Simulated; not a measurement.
# SiCNCl2 (SMILES N#C[Si](Cl)Cl) at U-wB97M-V/def2-SVP

What is the electronic atomisation energy of SiCNCl2 at U-wB97M-V/def2-SVP? 

The results are computed with an electronic-structure code.

53 further runs of the same task are left out: 53 set aside as unsound or not needed.

## 1. The structure to begin with

The species is SiCNCl2 (5 atoms), meant as a doublet with charge 0. SMILES: `N#C[Si](Cl)Cl`. The shape is that of a PBE0-D4/def2-TZVP optimisation.

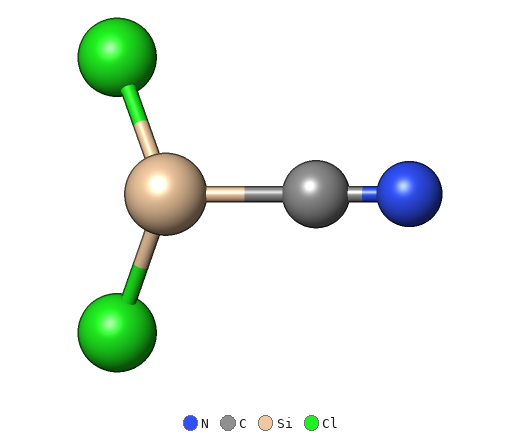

The structure, seen from a chosen angle (nitrogen blue, carbon grey, silicon light orange, chlorine green).

## 2. The energy at U-wB97M-V/def2-SVP

Input file run.yaml:

```yaml
crystal:
  periodic: [false, false, false]
  atoms:
    - {symbol: N, position_ang: [1.201600, -1.321300, 1.493500]}
    - {symbol: C, position_ang: [0.679800, -0.711000, 0.665600]}
    - {symbol: Si, position_ang: [-0.019800, 0.182100, -0.779800]}
    - {symbol: Cl, position_ang: [-1.952900, -0.397300, -0.997900]}
    - {symbol: Cl, position_ang: [0.141100, 2.173800, -0.422800]}
basis:
  gaussian:
    orbitals: def2-SVP
magnetization:
  spin_polarized: true
  initial_magnetization: 1
hamiltonian:
  xc: {name: wB97M-V}
accuracy: high
output: {orbitals: {seedname: orbitals}}
```

Started as:

```bash
$ dft run run.yaml --threads 1 --pin off --max-ram 3480MiB --events-out events.jsonl --progress --plain --runs-dir runs
```

Standard output:

```text
Warning: RAYON_NUM_THREADS=1 ignored (pool sized by the plan → 1); use --threads N
Functional definition: wB97M-V
  name "wB97M-V"
  parameter omega = 0.3/bohr
  parameter cx = 0.15
  parameter cx01 = 1.007
  parameter cx10 = 0.259
  parameter css00 = 0.443
  parameter css04 = -1.437
  parameter css10 = -4.535
  parameter css20 = -3.390
  parameter css43 = 4.278
  parameter cos00 = 1.000
  parameter cos10 = 1.358
  parameter cos20 = 2.924
  parameter cos21 = -8.812
  parameter cos60 = -1.390
  parameter cos61 = 9.142
  parameter b = 6.0
  parameter c = 0.01
  gx(w, u) = 1 - cx + cx01*u + cx10*w
  gss(w, u) = css00 + css04*u^4 + css10*w + css20*w^2 + css43*w^4*u^3
  gos(w, u) = cos00 + cos10*w + (cos20 + cos21*u)*w^2 + (cos60 + cos61*u)*w^6
  exchange = spin_sum(e_x_unif_sr(omega)*gx(b97_w, b97_u_x)) + cx*exact_x_sr(omega) + exact_x_lr(omega)
  correlation = spin_sum(e_c_pw_mod_same_spin*gss(b97_w, b97_u_same))
      + integral(e_c_pw_mod_opposite_spin*gos(b97_w_opposite, b97_u_opposite)) + vv10(b, c)
1609 factors; integrals over basis functions are off by at most 3.3e-9 eV
339 factors; integrals over basis functions are off by at most 2.0e-9 eV
mean field evaluation 1: about -35431.7598 eV, gradient 2.8e1 eV
mean field evaluation 2: about -35429.4998 eV, gradient 3.8e1 eV
mean field evaluation 4: about -35436.0578 eV, gradient 1.7e0 eV
mean field evaluation 8: about -35436.2102 eV, gradient 1.2e-1 eV
mean field evaluation 16: about -35436.2106 eV, gradient 7.4e-4 eV
mean field -35436.21060423 eV, -1302.2567201794 hartree, gradient 4.2e-8 eV, S^2 0.751711; 0 other end points of the search recorded, 0 dependent functions left out
reference -35436.21060724 eV, -1302.2567202898 hartree; 31, 30 occupied and 51, 52 virtual orbitals, 1609 factors
Total energy: -35436.21060724 eV, -1302.2567202898 hartree
```

Run time: 34 s. Hardware: 1 thread of AMD EPYC 9R45 (Zen 5), shared host; peak memory 0.97 GiB.

## 3. The C atom, same level

Input file job.yaml:

```yaml
crystal:
  periodic: [false, false, false]
  atoms:
    - symbol: C
      position_ang: [0.000000, 0.000000, 0.000000]
basis:
  gaussian:
    orbitals: def2-SVP
magnetization:
  spin_polarized: true
  initial_magnetization: 2
hamiltonian:
  xc: {name: wB97M-V}
accuracy: high
```

Run the same way, it converges to -37.79948 Eh (log not shown).

## 4. The Cl atom at the same level

Input file input.yaml:

```yaml
crystal:
  periodic: [false, false, false]
  atoms:
    - {symbol: Cl, position_ang: [0.000000, 0.000000, 0.000000]}
basis:
  gaussian: {orbitals: def2-SVP}
total_charge: 0
magnetization: {spin_polarized: true, initial_magnetization: 1}
hamiltonian: {xc: {name: wB97M-V}}
accuracy: high
```

Run the same way, it converges to -459.96766 Eh (log not shown).

## 5. The N atom at the same level

Input file input.yaml:

```yaml
crystal:
  periodic: [false, false, false]
  atoms:
    - {symbol: N, position_ang: [0.000000, 0.000000, 0.000000]}
basis:
  gaussian:
    orbitals: def2-SVP
magnetization:
  spin_polarized: true
  initial_magnetization: 3
hamiltonian:
  xc: {name: wB97M-V}
accuracy: high
```

Started as:

```bash
$ dft run input.yaml --threads 1 --pin off --max-ram 3480MiB --events-out events.jsonl --progress --plain --runs-dir runs
```

Standard output, cut to the lines that bear on the results:

```text
Warning: RAYON_NUM_THREADS=1 ignored (pool sized by the plan → 1); use --threads N
Functional definition: wB97M-V
  name "wB97M-V"
[...]
  gx(w, u) = 1 - cx + cx01*u + cx10*w
  gss(w, u) = css00 + css04*u^4 + css10*w + css20*w^2 + css43*w^4*u^3
  gos(w, u) = cos00 + cos10*w + (cos20 + cos21*u)*w^2 + (cos60 + cos61*u)*w^6
[...]
      + integral(e_c_pw_mod_opposite_spin*gos(b97_w_opposite, b97_u_opposite)) + vv10(b, c)
95 factors; integrals over basis functions are off by at most 1.2e-9 eV
54 factors; integrals over basis functions are off by at most 8.9e-10 eV
[...]
mean field -1483.71226402 eV, -54.5254200065 hartree, gradient 3.6e-8 eV, S^2 3.753012; 0 other end points of the search recorded, 0 dependent functions left out
reference -1483.71226518 eV, -54.5254200492 hartree; 5, 2 occupied and 9, 12 virtual orbitals, 95 factors
Total energy: -1483.71226518 eV, -54.5254200492 hartree
```

Wall time 0.78 s (1 thread of AMD EPYC 9R45 (Zen 5), shared host); peak memory 0.17 GiB.

## 6. The Si atom at the same level

Input file input.yaml:

```yaml
crystal:
  periodic: [false, false, false]
  atoms:
    - symbol: Si
      position_ang: [0.000000, 0.000000, 0.000000]
basis:
  gaussian: {orbitals: def2-SVP}
magnetization: {spin_polarized: true, initial_magnetization: 2}
hamiltonian: {xc: {name: wB97M-V}}
accuracy: high
```

Run the same way, it converges to -289.25435 Eh (log not shown).

## 7. What came out

At U-wB97M-V/def2-SVP:

```
                                    quantity           value
                      molecule: total energy  -1302.25672 Eh
molecule: HOMO energy (highest over α and β)        -9.10 eV
 molecule: LUMO energy (lowest over α and β)        -2.11 eV
                              molecule: ⟨S²⟩           0.752
                        C atom: total energy    -37.79948 Eh
                                C atom: ⟨S²⟩           2.002
                       Cl atom: total energy   -459.96766 Eh
                               Cl atom: ⟨S²⟩           0.751
                        N atom: total energy    -54.52542 Eh
                                N atom: ⟨S²⟩           3.753
                       Si atom: total energy   -289.25435 Eh
                               Si atom: ⟨S²⟩           2.001
               electronic atomisation energy       20.195 eV
```

Taking the molecule apart into free atoms costs 20.19 eV (1949 kJ/mol), before zero-point energy and without spin-orbit coupling.
